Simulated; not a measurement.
**C2H6F2OSi (SMILES C[SiH2]C(O)(F)F): density, localisation and related maps**

```yaml
atoms:
  - { symbol: C, position_ang: [-0.4773, -1.1328, 1.3332] }
  - { symbol: Si, position_ang: [0.6274, -0.7376, -0.1580] }
  - { symbol: C, position_ang: [0.1273, 1.0003, -0.8540] }
  - { symbol: O, position_ang: [0.2543, 1.9679, 0.1131] }
  - { symbol: F, position_ang: [-1.2060, 0.9866, -1.3434] }
  - { symbol: F, position_ang: [0.8995, 1.3486, -1.9891] }
  - { symbol: H, position_ang: [-0.2203, -2.1077, 1.7582] }
  - { symbol: H, position_ang: [-1.5283, -1.1514, 1.0306] }
  - { symbol: H, position_ang: [-0.3510, -0.3687, 2.1054] }
  - { symbol: H, position_ang: [2.0818, -0.6476, 0.1960] }
  - { symbol: H, position_ang: [0.4338, -1.6970, -1.2940] }
  - { symbol: H, position_ang: [0.0072, 2.8583, -0.2129] }
```

Level of theory: RKS PBE0/6-31G.

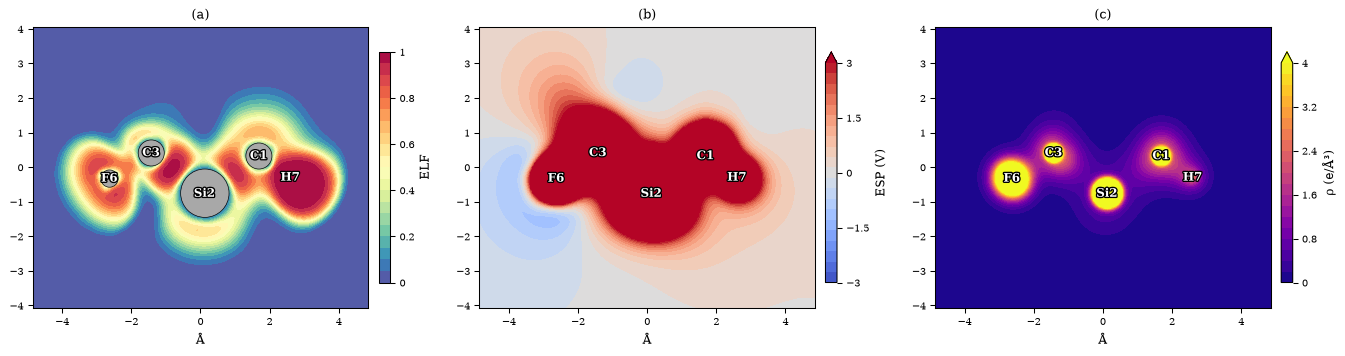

Figure 1. (a) electron localisation function; (b) electrostatic potential; (c) electron density on the plane of atoms C1, Si2 and C3. Grey discs cover the atomic cores in the ELF map.

Question: Interpret the plot.

Answer: The plane passes through C, Si, F and H nuclei.
C–F (1.42 Å): the density is about 1.7 e/Å³ at the midpoint, with its minimum of 1.5 e/Å³ about 0.5 Å from C; the ELF peaks at about 0.80 between the atoms (a shared but strongly polarised pair).
C–Si (1.90 Å): ρ at the midpoint is about 0.81 e/Å³; the ELF peaks at about 0.95 between the atoms (a shared electron pair).
C–Si (1.94 Å): the density is about 0.8 e/Å³ at the midpoint; the ELF peaks at about 1 between the atoms: a covalent bond.
C–H (1.09 Å): ρ is about 1.8 e/Å³ halfway; the ELF climbs to about 1 towards the hydrogen, as it does in any bond to H; a covalent bond by its length.
The ELF also peaks beside F6, away from the bonds: lone-pair regions.
In this plane, outside the dense part of the molecule, the potential is most negative (−1.1 V) near F6.

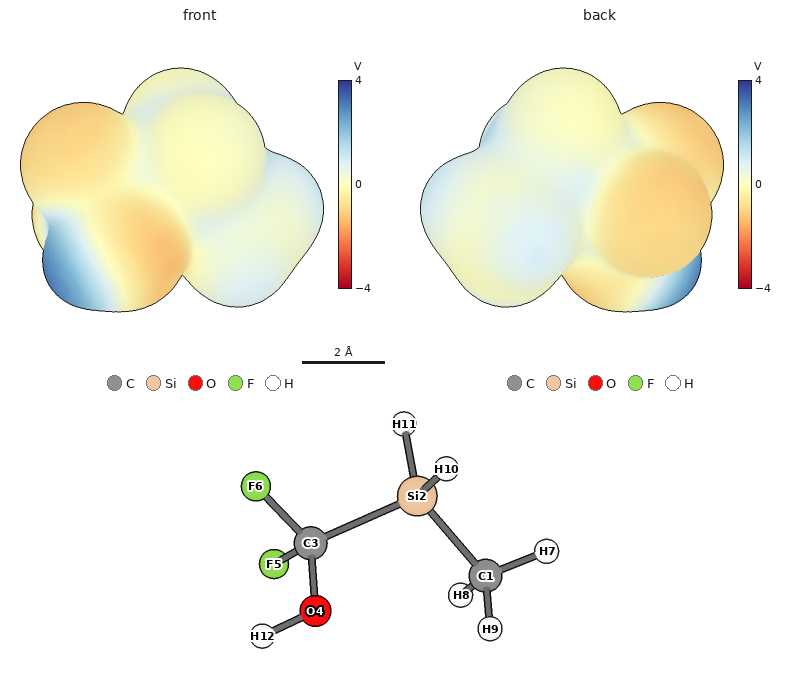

Figure 2. The molecular electrostatic potential painted on the density surface at 0.002 e/bohr³, seen from the front and from behind; red is negative and blue positive. The bare structure is drawn below in the same view.

Question: Where is the surface potential most negative and most positive?

Answer: The most negative region (about −1.2 V) lies over O4, the most positive (about +2.9 V) over H12. O4 is a likely acceptor of a hydrogen bond.

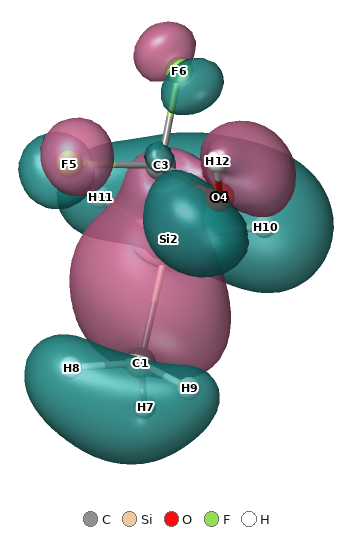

Figure 3. The HOMO−1 at ±0.08 Å⁻³ᐟ² (teal and pink are the two phases), seen at an oblique angle.

Question: What is the character of this orbital?

Answer: By Hirshfeld shares it lies mainly on C1 (about 25 %), Si2 (about 25 %), O4 (about 15 %) and H10 (about 10 %). Its energy is −9.52 eV.

The PBE0/6-31G relaxation behind this (12 atoms in its input) took 38 s of wall time on one thread of Arm Neoverse V2. Launch command: `dft run input.yaml --threads 1 --pin off --max-ram 2048MiB --backend cpu --events-out ev --progress --plain --runs-dir out`. The host was shared with other jobs. The program was a development build.
